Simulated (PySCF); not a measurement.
**C₆H₁₀N₂Si: density, localisation and related maps**

```yaml
atoms:
  - { symbol: C, position_ang: [-2.1517, 0.0052, -0.1331] }
  - { symbol: N, position_ang: [-0.7561, -0.2613, -0.4158] }
  - { symbol: C, position_ang: [-0.5653, -1.6008, -0.9221] }
  - { symbol: C, position_ang: [0.0992, -0.0141, 0.7292] }
  - { symbol: C, position_ang: [0.1123, 1.4106, 1.2323] }
  - { symbol: C, position_ang: [1.3707, 1.8346, 1.0891] }
  - { symbol: Si, position_ang: [1.9871, 0.2204, 0.3353] }
  - { symbol: C, position_ang: [2.3997, 0.2934, -1.4799] }
  - { symbol: N, position_ang: [2.6811, 0.3338, -2.5895] }
  - { symbol: H, position_ang: [-2.7380, -0.1915, -1.0299] }
  - { symbol: H, position_ang: [-2.2730, 1.0537, 0.1306] }
  - { symbol: H, position_ang: [-2.5457, -0.6158, 0.6882] }
  - { symbol: H, position_ang: [-1.1853, -1.7401, -1.8064] }
  - { symbol: H, position_ang: [-0.8238, -2.3774, -0.1831] }
  - { symbol: H, position_ang: [0.4788, -1.7313, -1.2085] }
  - { symbol: H, position_ang: [-0.1304, -0.7169, 1.5541] }
  - { symbol: H, position_ang: [-0.7332, 1.9378, 1.6461] }
  - { symbol: H, position_ang: [1.7755, 2.7931, 1.3693] }
  - { symbol: H, position_ang: [2.9883, -0.6243, 0.9865] }
```

Geometry: GFN2-xTB.

Method: PBE0/pcSseg-1, SCF density, gas phase, non-relativistic (PySCF 2.14.0).

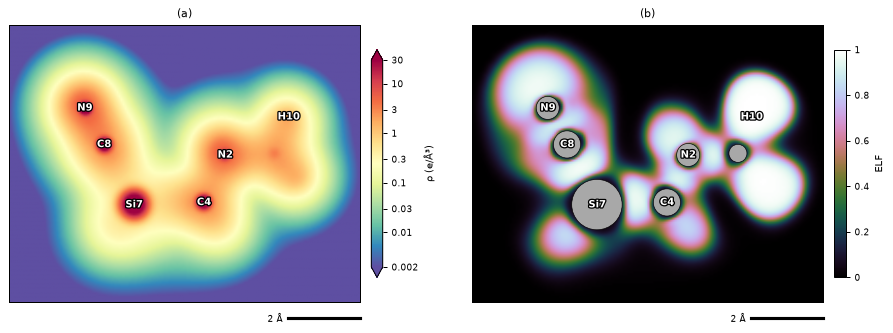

Figure 1. (a) total electron density; (b) ELF on the plane of atoms C4, Si7 and C8. Grey discs cover the atomic cores in the ELF map.

Q: What does the map show?

A: The plane passes through N, C, Si and H nuclei.
C–N (1.15 Å): ρ at the midpoint is about 3.6 e/Å³; the ELF peaks at about 0.90 between the atoms; a multiple bond.
C–Si (1.86 Å): the density is about 0.89 e/Å³ at the midpoint; the ELF peaks at about 1 between the atoms (a covalent bond).
C–Si (1.94 Å): the density is about 0.86 e/Å³ at the midpoint; the ELF peaks at about 0.95 between the atoms, as expected for localised, covalent bonding.
The ELF also peaks beside N9, away from the bonds: lone-pair regions.

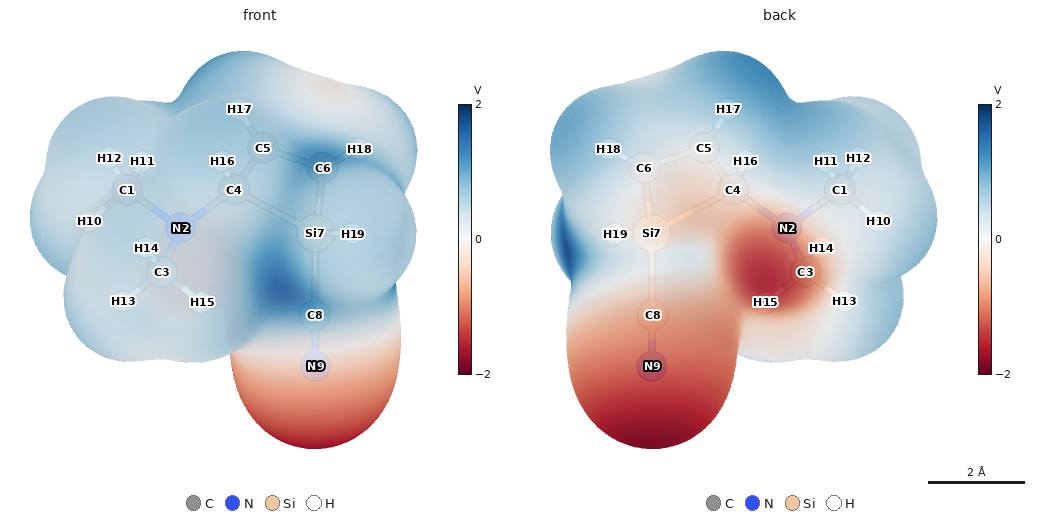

Figure 2. The molecular electrostatic potential painted on the density surface at 0.002 e/bohr³, seen from the front and from behind; the colour scale runs from red (negative) to blue (positive).

Q: Which sites attract a positive test charge, and which a negative one?

A: A positive charge is drawn to the negative regions and a negative charge to the positive ones. The most negative region (about −1.8 V) lies over N9, the most positive (about +1.6 V) over Si7. N9 is a likely acceptor of a hydrogen bond.

Run time: the PBE0/pcSseg-1 NMR shielding run behind this (19 atoms in its input) needed 87 s of wall time on one thread of Arm Neoverse N1, with a peak memory of 1 GiB. The host was shared with other jobs.
